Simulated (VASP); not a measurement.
# From one sheet to two: 1T-ZrSe2 monolayer, part 4 of 6

What are the lattice, gap and band positions of 1T-ZrSe2 monolayer, and what does a second sheet change?

VASP 6.6.1, plane waves and PAW; the level of theory is named at each step.

So far, least gap on mesh and path (eV): step 4 (vacuum level and density of states, optB86b-vdW) 0.394; step 7 (with spin-orbit coupling, optB86b-vdW, spin-orbit coupling) 0.238.

### 8. A rigid stacking

This step: optB86b-vdW; plane waves and PAW (Zr_sv, Se) (VASP 6.6.1).

System of this step: bilayer of 1T-ZrSe2 monolayer. The cell holds 6 atoms: 2 Zr and 4 Se. Its edges and angles: a = 3.761 Å, b = 3.761 Å, c = 26.471 Å, α = 90.0°, β = 90.0°, γ = 120.0°. upper sheet same orientation, shifted by (0.00, 0.00). Vacuum lies along c.

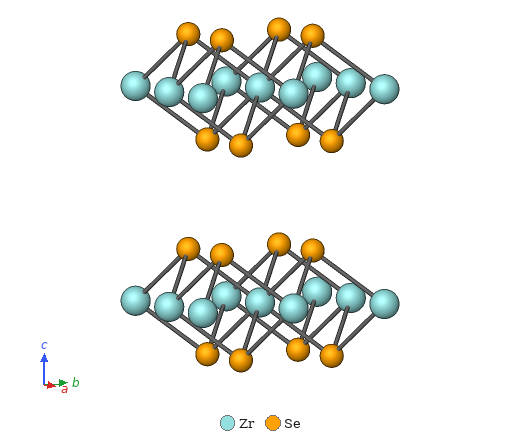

The cell of this step (zirconium light teal, selenium orange). 2×2×1 cells are drawn. Some periodic images of atoms are drawn too.

Two rigid sheets are set at a typed distance in several high-symmetry stackings, to find where to start. The upper sheet is shifted or turned in the plane and never flipped over.

The input, INCAR:

```
SYSTEM = ZrSe2
PREC = Normal
ENCUT = 350
EDIFF = 1E-05
NELM = 120
ISMEAR = 0
SIGMA = 0.03
LREAL = .FALSE.
ALGO = Fast
GGA = MK
AGGAC = 0
LUSE_VDW = .TRUE.
PARAM1 = 0.1234
PARAM2 = 1
LASPH = .TRUE.
NBANDS = 30
LORBIT = 11
LWAVE = .FALSE.
LCHARG = .FALSE.
KPAR = 4
IDIPOL = 3
LDIPOL = .TRUE.
DIPOL = 0.5 0.5 0.5
```

The input, POSCAR:

```
ZrSe2
1.0
    3.7613390248      0.0000000000      0.0000000000
   -1.8806695124      3.2574151477      0.0000000000
    0.0000000000      0.0000000000     26.4711672464
Zr Se
2 4
Direct
    0.0000000000      0.0000000000      0.3812749100
    0.0000000000      0.0000000000      0.6187250900
    0.3333333300      0.6666666700      0.3211040900
    0.6666666700      0.3333333300      0.4414457300
    0.3333333300      0.6666666700      0.5585542700
    0.6666666700      0.3333333300      0.6788959100
```

The input, KPOINTS:

```
Automatic mesh
0
Gamma
9 9 1
0 0 0
```

PAW data sets: Zr_sv and Se (PBE family, release 64).

Started as:

```sh
mpirun -np 4 vasp_std
```

What it wrote:

```text
[banner, memory and clock lines left out]
running    4 mpi-ranks, on    1 nodes
 distrk:  each k-point on    1 cores,    4 groups
 distr:  one band on    1 cores,    1 groups

 POSCAR found type information on POSCAR ZrSe
 POSCAR found :  2 types and       6 ions
 [... a notice as in an earlier step ...]

 [... a notice as in an earlier step ...]

 LDA part: xc-table for (Slater+PW92), standard interpolation
 POSCAR, INCAR and KPOINTS ok, starting setup
 FFT: planning ... GRIDC
 FFT: planning ... GRID_SOFT
 FFT: planning ... GRID
 WAVECAR not read
 entering main loop
       N       E                     dE             d eps       ncg     rms          rms(c)
DAV:   1     0.333644597668E+03    0.33364E+03   -0.18151E+04   904   0.972E+02
DAV:   2     0.508470520158E+01   -0.32856E+03   -0.32143E+03   992   0.264E+02
DAV:   3    -0.289286493510E+02   -0.34013E+02   -0.33697E+02  1072   0.729E+01
DAV:   4    -0.310771834064E+02   -0.21485E+01   -0.21427E+01  1170   0.165E+01
DAV:   5    -0.311184204907E+02   -0.41237E-01   -0.41228E-01   996   0.204E+00    0.185E+01
RMM:   6    -0.277439028743E+02    0.33745E+01   -0.10954E+01   867   0.125E+01    0.779E+00
RMM:   7    -0.278812006751E+02   -0.13730E+00   -0.44295E+00  1031   0.688E+00    0.256E+00
RMM:   8    -0.278717306760E+02    0.94700E-02   -0.11738E+00   931   0.471E+00    0.173E+00
RMM:   9    -0.278137078970E+02    0.58023E-01   -0.48845E-01  1046   0.308E+00    0.795E-01
RMM:  10    -0.278160593216E+02   -0.23514E-02   -0.11546E-01  1167   0.134E+00    0.401E-01
RMM:  11    -0.278176925461E+02   -0.16332E-02   -0.40158E-02  1223   0.682E-01    0.319E-01
RMM:  12    -0.278175673796E+02    0.12517E-03   -0.19875E-02  1123   0.632E-01    0.199E-01
RMM:  13    -0.278176937679E+02   -0.12639E-03   -0.81473E-03  1135   0.365E-01    0.630E-02
RMM:  14    -0.278180820206E+02   -0.38825E-03   -0.43502E-03  1219   0.201E-01    0.748E-02
RMM:  15    -0.278182342222E+02   -0.15220E-03   -0.16880E-03  1128   0.117E-01    0.109E-01
RMM:  16    -0.278180158781E+02    0.21834E-03   -0.71569E-04  1173   0.130E-01    0.706E-02
RMM:  17    -0.278180913933E+02   -0.75515E-04   -0.64814E-04  1206   0.113E-01    0.948E-02
WARNING in EDDRMM: call to ZHEGV failed, returncode =   8  4     22
RMM:  18    -0.278181793304E+02   -0.87937E-04   -0.18512E-04  1128   0.603E-02    0.102E-01
RMM:  19    -0.278182280644E+02   -0.48734E-04   -0.76282E-05   840   0.325E-02    0.855E-02
RMM:  20    -0.278182360871E+02   -0.80227E-05   -0.17260E-04  1049   0.450E-02    0.548E-02
RMM:  21    -0.278182409365E+02   -0.48493E-05   -0.35132E-05   721   0.237E-02
   1 F= -.27818241E+02 E0= -.27818241E+02  d E =-.343403E-15
```

The job ended after 2.2 min (4 MPI ranks of Intel Xeon Platinum 8259CL at 2.50GHz (Skylake/Cascade Lake), shared host; peak memory 1.8 GiB).

From OUTCAR (step 8):

```text
   k-points           NKPTS =     12   k-points in BZ     NKDIM =     12   number of bands    NBANDS=     30

   ENCUT  =  350.0 eV  25.72 Ry    5.07 a.u.   5.74  5.74 40.38*2*pi/ulx,y,z

   NELECT =      48.0000    total number of electrons

 E-fermi :  -0.7959

 k-point     1 :       0.0000    0.0000    0.0000
  band No.  band energies     occupation
    ...
     20      -1.6809      2.00000
     21      -1.0583      2.00000
     22      -1.0583      2.00000
     23      -0.9761      2.00000
     24      -0.9761      2.00000
     25       0.0796      0.00000
     26       0.0796      0.00000
     27       0.0919      0.00000
     28       0.0919      0.00000
     29       0.5380      0.00000
    ...

Total vdW correction in eV:      7.8133718

  Total        0.0544325      0.0544325     -0.2955829      0.0000000      0.0000000      0.0000000
  in kB        0.2688937      0.2688937     -1.4601627      0.0000000      0.0000000      0.0000000
  external PRESSURE =      -0.3074585 kB  Pullay stress =       0.0000000 kB

 POSITION                                       TOTAL-FORCE (eV/Angst)
 -----------------------------------------------------------------------------------
      0.00000      0.00000     10.09279        -0.000000      0.000000      0.002585
      0.00000      0.00000     16.37838        -0.000000     -0.000000     -0.002585
     -0.00000      2.17161      8.50000        -0.000000     -0.000000     -0.020433
      1.88067      1.08581     11.68558         0.000000     -0.000000      0.072748
     -0.00000      2.17161     14.78558         0.000000      0.000000     -0.072748
      1.88067      1.08581     17.97117        -0.000000      0.000000      0.020433
 -----------------------------------------------------------------------------------
    total drift:                                0.000000     -0.000000      0.000000

  FREE ENERGIE OF THE ION-ELECTRON SYSTEM (eV)
  ---------------------------------------------------
  free  energy   TOTEN  =       -27.8182409365 eV

  energy  without entropy=      -27.8182409365  energy(sigma->0) =      -27.81824094

Total vdW correction in eV:      7.8130567

 vacuum level on the upper side and lower side of the slab         3.891         3.891

[... 3 parts as in an earlier step ...]

[... 13 further parts left out ...]
```

This step gave:

* electronic cycles: 21
* electrons: 48
* free energy (TOTEN): -27.82 eV
* Fermi energy: -0.7959 eV
* gap on the k-mesh: 0.3416 eV
* least direct gap on the k-mesh: 1.056 eV

Force by atom:

| atom | x (eV/Å) | y (eV/Å) | z (eV/Å) | size |
| --- | --- | --- | --- | --- |
| Zr1 | 0.0000 | 0.0000 | 0.0026 | 0.0026 |
| Zr2 | 0.0000 | 0.0000 | -0.0026 | 0.0026 |
| Se3 | 0.0000 | 0.0000 | -0.0204 | 0.0204 |
| Se4 | 0.0000 | 0.0000 | 0.0727 | 0.0727 |
| Se5 | 0.0000 | 0.0000 | -0.0727 | 0.0727 |
| Se6 | 0.0000 | 0.0000 | 0.0204 | 0.0204 |

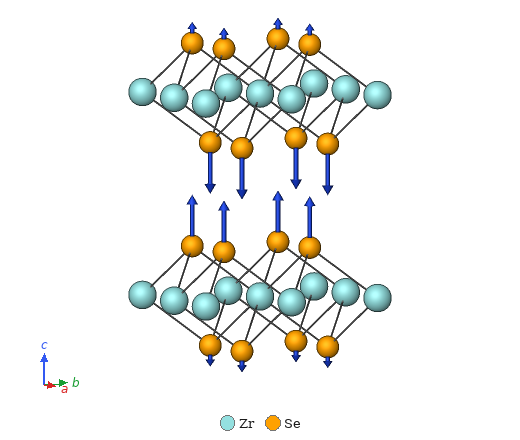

Force as arrows, the longest 0.0727 eV/Å. 2×2×1 cells are drawn. Some periodic images of atoms are drawn too.

Energy at zero smearing: -27.81824 eV.

### 9. A rigid stacking

INCAR is that of step 8.

The input, POSCAR:

```
ZrSe2
1.0
    3.7613390248      0.0000000000      0.0000000000
   -1.8806695124      3.2574151477      0.0000000000
    0.0000000000      0.0000000000     26.4711672464
Zr Se
2 4
Direct
    0.0000000000      0.0000000000      0.3812749100
    0.3333333300      0.6666666700      0.6187250900
    0.3333333300      0.6666666700      0.3211040900
    0.6666666700      0.3333333300      0.4414457300
    0.6666666700      0.3333333300      0.5585542700
    0.0000000000      1.0000000000      0.6788959100
```

KPOINTS is that of step 8.

Started as:

```sh
mpirun -np 4 vasp_std
```

What it wrote:

```text
[... set-up lines as in an earlier step ...]
 entering main loop
       N       E                     dE             d eps       ncg     rms          rms(c)
DAV:   1     0.341347877503E+03    0.34135E+03   -0.18045E+04   880   0.973E+02
DAV:   2     0.584568736586E+01   -0.33550E+03   -0.32673E+03   948   0.268E+02
DAV:   3    -0.287598600191E+02   -0.34606E+02   -0.34301E+02  1082   0.742E+01
DAV:   4    -0.308665403006E+02   -0.21067E+01   -0.21004E+01  1152   0.164E+01
[...]
RMM:  26    -0.276570265368E+02   -0.28801E-04   -0.16721E-04  1014   0.504E-02    0.288E-02
RMM:  27    -0.276570683961E+02   -0.41859E-04   -0.93762E-05   882   0.427E-02    0.140E-02
RMM:  28    -0.276570711883E+02   -0.27923E-05   -0.13339E-05   531   0.196E-02
   1 F= -.27657071E+02 E0= -.27657071E+02  d E =-.550302E-11
```

Run time: 3 min. Hardware: 4 MPI ranks; peak memory 1.8 GiB.

OUTCAR, selected parts (step 9):

```text
  Total       -0.0410602     -0.0410602      1.2331026     -0.0000000     -0.0000000     -0.0000000
  in kB       -0.2028350     -0.2028350      6.0914560     -0.0000000     -0.0000000     -0.0000000
  external PRESSURE =       1.8952620 kB  Pullay stress =       0.0000000 kB

 POSITION                                       TOTAL-FORCE (eV/Angst)
 -----------------------------------------------------------------------------------
      0.00000      0.00000     10.09279         0.000000     -0.000000      0.010700
     -0.00000      2.17161     16.37838        -0.000000      0.000000     -0.010700
     -0.00000      2.17161      8.50000        -0.000000     -0.000000     -0.036319
      1.88067      1.08581     11.68558        -0.000000     -0.000000     -0.376996
      1.88067      1.08581     14.78558         0.000000      0.000000      0.376996
      0.00000      0.00000     17.97117         0.000000      0.000000      0.036319
 -----------------------------------------------------------------------------------
    total drift:                                0.000026     -0.000015     -0.000008

  FREE ENERGIE OF THE ION-ELECTRON SYSTEM (eV)
  ---------------------------------------------------
  free  energy   TOTEN  =       -27.6570711883 eV

  energy  without entropy=      -27.6570711883  energy(sigma->0) =      -27.65707119

[... 2 parts as in an earlier step ...]

[... 1 further part left out ...]
[key lines of the parts left out:]
E-fermi :  -0.8238
```

Energy at zero smearing: -27.65707 eV.

### 10. A rigid stacking

INCAR is that of step 9.

The input, POSCAR:

```
ZrSe2
1.0
    3.7613390248      0.0000000000      0.0000000000
   -1.8806695124      3.2574151477      0.0000000000
    0.0000000000      0.0000000000     26.4711672464
Zr Se
2 4
Direct
    0.0000000000      0.0000000000      0.3812749100
    0.6666666700      0.3333333300      0.6187250900
    0.3333333300      0.6666666700      0.3211040900
    0.6666666700      0.3333333300      0.4414457300
    1.0000000000      0.0000000000      0.5585542700
    0.3333333300      0.6666666700      0.6788959100
```

KPOINTS is that of step 9.

Started as:

```sh
mpirun -np 4 vasp_std
```

What it wrote:

```text
[... set-up lines as in an earlier step ...]
 entering main loop
       N       E                     dE             d eps       ncg     rms          rms(c)
DAV:   1     0.343311943466E+03    0.34331E+03   -0.18056E+04   880   0.972E+02
DAV:   2     0.607149787546E+01   -0.33724E+03   -0.32945E+03   960   0.266E+02
DAV:   3    -0.288630594134E+02   -0.34935E+02   -0.34555E+02  1060   0.739E+01
DAV:   4    -0.310580786490E+02   -0.21950E+01   -0.21883E+01  1162   0.165E+01
[...]
RMM:  18    -0.277827610501E+02   -0.12588E-03   -0.49545E-04  1191   0.950E-02    0.101E-01
RMM:  19    -0.277828429983E+02   -0.81948E-04   -0.10521E-04   988   0.517E-02    0.107E-01
RMM:  20    -0.277828755847E+02   -0.32586E-04   -0.57675E-05   794   0.414E-02    0.116E-01
WARNING in EDDRMM: call to ZHEGV failed, returncode =   6  3     10
RMM:  21    -0.277828141446E+02    0.61440E-04   -0.52633E-05   869   0.309E-02    0.104E-01
RMM:  22    -0.277827863862E+02    0.27758E-04   -0.10831E-04  1014   0.334E-02    0.805E-02
RMM:  23    -0.277827841168E+02    0.22694E-05   -0.60103E-06   539   0.165E-02
   1 F= -.27782784E+02 E0= -.27782784E+02  d E =-.211653E-11
```

The job ended after 2.1 min (4 MPI ranks; peak memory 1.8 GiB).

OUTCAR, selected parts (step 10):

```text
  Total        0.1280380      0.1280380     -0.0383172     -0.0000000      0.0000000      0.0000000
  in kB        0.6325002      0.6325002     -0.1892845     -0.0000000      0.0000000      0.0000000
  external PRESSURE =       0.3585720 kB  Pullay stress =       0.0000000 kB

 POSITION                                       TOTAL-FORCE (eV/Angst)
 -----------------------------------------------------------------------------------
      0.00000      0.00000     10.09279         0.000000     -0.000000     -0.020664
      1.88067      1.08581     16.37838        -0.000000      0.000000      0.020664
     -0.00000      2.17161      8.50000        -0.000000     -0.000000     -0.015790
      1.88067      1.08581     11.68558        -0.000000     -0.000000      0.005250
      0.00000      0.00000     14.78558         0.000000     -0.000000     -0.005250
     -0.00000      2.17161     17.97117         0.000000      0.000000      0.015790
 -----------------------------------------------------------------------------------
    total drift:                               -0.000027      0.000015      0.000008

  FREE ENERGIE OF THE ION-ELECTRON SYSTEM (eV)
  ---------------------------------------------------
  free  energy   TOTEN  =       -27.7827841168 eV

  energy  without entropy=      -27.7827841168  energy(sigma->0) =      -27.78278412

[... 2 parts as in an earlier step ...]

[... 1 further part left out ...]
[key lines of the parts left out:]
E-fermi :  -0.8263
```

Energy at zero smearing: -27.78278 eV.

### 11. A rigid stacking

INCAR is that of step 10.

The input, POSCAR:

```
ZrSe2
1.0
    3.7613390248      0.0000000000      0.0000000000
   -1.8806695124      3.2574151477      0.0000000000
    0.0000000000      0.0000000000     26.4711672464
Zr Se
2 4
Direct
    0.0000000000      0.0000000000      0.3812749100
    0.0000000000      0.0000000000      0.6187250900
    0.3333333300      0.6666666700      0.3211040900
    0.6666666700      0.3333333300      0.4414457300
    0.6666666700      0.3333333300      0.5585542700
    0.3333333300      0.6666666700      0.6788959100
```

KPOINTS is that of step 10.

Started as:

```sh
mpirun -np 4 vasp_std
```

What it wrote:

```text
[... set-up lines as in an earlier step ...]
 entering main loop
       N       E                     dE             d eps       ncg     rms          rms(c)
DAV:   1     0.333646930158E+03    0.33365E+03   -0.18174E+04   880   0.972E+02
DAV:   2     0.506774964350E+01   -0.32858E+03   -0.32117E+03   960   0.265E+02
DAV:   3    -0.286751792206E+02   -0.33743E+02   -0.33180E+02  1082   0.728E+01
DAV:   4    -0.308691956581E+02   -0.21940E+01   -0.21881E+01  1184   0.165E+01
[...]
RMM:  21    -0.276582935186E+02   -0.93850E-04   -0.11275E-04  1013   0.365E-02    0.271E-01
RMM:  22    -0.276581999141E+02    0.93604E-04   -0.54450E-05   901   0.311E-02    0.253E-01
RMM:  23    -0.276581941168E+02    0.57973E-05   -0.95254E-06   599   0.173E-02
   1 F= -.27658194E+02 E0= -.27658194E+02  d E =-.605181E-08
```

It took 2.2 min on 4 MPI ranks; peak memory 1.8 GiB.

From OUTCAR (step 11):

```text
  Total       -0.1267748     -0.1267748      1.4525593      0.0000000      0.0000000      0.0000000
  in kB       -0.6262604     -0.6262604      7.1755593      0.0000000      0.0000000      0.0000000
  external PRESSURE =       1.9743462 kB  Pullay stress =       0.0000000 kB

 POSITION                                       TOTAL-FORCE (eV/Angst)
 -----------------------------------------------------------------------------------
      0.00000      0.00000     10.09279        -0.000000     -0.000000      0.014770
      0.00000      0.00000     16.37838        -0.000000     -0.000000     -0.014770
     -0.00000      2.17161      8.50000         0.000000     -0.000000     -0.027064
      1.88067      1.08581     11.68558         0.000000     -0.000000     -0.386148
      1.88067      1.08581     14.78558         0.000000     -0.000000      0.386148
     -0.00000      2.17161     17.97117         0.000000      0.000000      0.027064
 -----------------------------------------------------------------------------------
    total drift:                                0.000001     -0.000000     -0.000000

  FREE ENERGIE OF THE ION-ELECTRON SYSTEM (eV)
  ---------------------------------------------------
  free  energy   TOTEN  =       -27.6581941168 eV

  energy  without entropy=      -27.6581941108  energy(sigma->0) =      -27.65819411

[... 2 parts as in an earlier step ...]

[... 1 further part left out ...]
[key lines of the parts left out:]
E-fermi :  -0.8469
```

Energy at zero smearing: -27.65819 eV.

### 12. A rigid stacking

INCAR is that of step 11.

The input, POSCAR:

```
ZrSe2
1.0
    3.7613390248      0.0000000000      0.0000000000
   -1.8806695124      3.2574151477      0.0000000000
    0.0000000000      0.0000000000     26.4711672464
Zr Se
2 4
Direct
    0.0000000000      0.0000000000      0.3812749100
    0.3333333300      0.6666666700      0.6187250900
    0.3333333300      0.6666666700      0.3211040900
    0.6666666700      0.3333333300      0.4414457300
    0.0000000000      1.0000000000      0.5585542700
    0.6666666700      0.3333333300      0.6788959100
```

KPOINTS is that of step 11.

Started as:

```sh
mpirun -np 4 vasp_std
```

What it wrote:

```text
[... set-up lines as in an earlier step ...]
 entering main loop
       N       E                     dE             d eps       ncg     rms          rms(c)
DAV:   1     0.346442046376E+03    0.34644E+03   -0.17980E+04   872   0.973E+02
DAV:   2     0.587177668636E+01   -0.34057E+03   -0.33389E+03   962   0.268E+02
DAV:   3    -0.288447297908E+02   -0.34717E+02   -0.34416E+02  1072   0.748E+01
DAV:   4    -0.310593799615E+02   -0.22147E+01   -0.22091E+01  1178   0.169E+01
[...]
RMM:  22    -0.277998778723E+02   -0.30081E-04   -0.65603E-05   920   0.449E-02    0.976E-02
RMM:  23    -0.277999237767E+02   -0.45904E-04   -0.11625E-04  1017   0.603E-02    0.508E-02
RMM:  24    -0.277999325340E+02   -0.87573E-05   -0.40542E-05   659   0.347E-02
   1 F= -.27799933E+02 E0= -.27799933E+02  d E =-.110708E-14
```

The job ended after 2.2 min (4 MPI ranks; peak memory 1.8 GiB).

From OUTCAR (step 12):

```text
  Total        0.0822799      0.0822799     -0.1857896      0.0000000     -0.0000000      0.0000000
  in kB        0.4064582      0.4064582     -0.9177898      0.0000000     -0.0000000      0.0000000
  external PRESSURE =      -0.0349578 kB  Pullay stress =       0.0000000 kB

 POSITION                                       TOTAL-FORCE (eV/Angst)
 -----------------------------------------------------------------------------------
      0.00000      0.00000     10.09279        -0.000000      0.000000     -0.020079
     -0.00000      2.17161     16.37838         0.000000     -0.000000      0.003423
     -0.00000      2.17161      8.50000        -0.000000      0.000000     -0.011505
      1.88067      1.08581     11.68558        -0.000000      0.000000      0.042218
      0.00000      0.00000     14.78558        -0.000000      0.000000     -0.034008
      1.88067      1.08581     17.97117        -0.000000     -0.000000      0.019953
 -----------------------------------------------------------------------------------
    total drift:                                0.000027     -0.000012     -0.001640

  FREE ENERGIE OF THE ION-ELECTRON SYSTEM (eV)
  ---------------------------------------------------
  free  energy   TOTEN  =       -27.7999325340 eV

  energy  without entropy=      -27.7999325340  energy(sigma->0) =      -27.79993253

[... 2 parts as in an earlier step ...]

[... 1 further part left out ...]
[key lines of the parts left out:]
E-fermi :  -0.8047
```

Energy at zero smearing: -27.79993 eV.

[end of part 4 of 6]

[Lines on the potential files, build, host, timing and source positions are cut from VASP's logs without a mark.]

[Logs are printed without paths, hosts, clocks, repeated set-up lines and the standing remarks that a program may print on its own settings, such as how far it seeks lower states.]

[Hosts, paths, dates, database ids (printed as entryN), source tags and the programs' standing remarks are cut or masked in the printed files.]

[Runs that stopped without an error message from VASP are left out.]

[In band tables of VASP the shares of atoms and orbitals are scaled to a sum of 1 inside the atoms' spheres.]
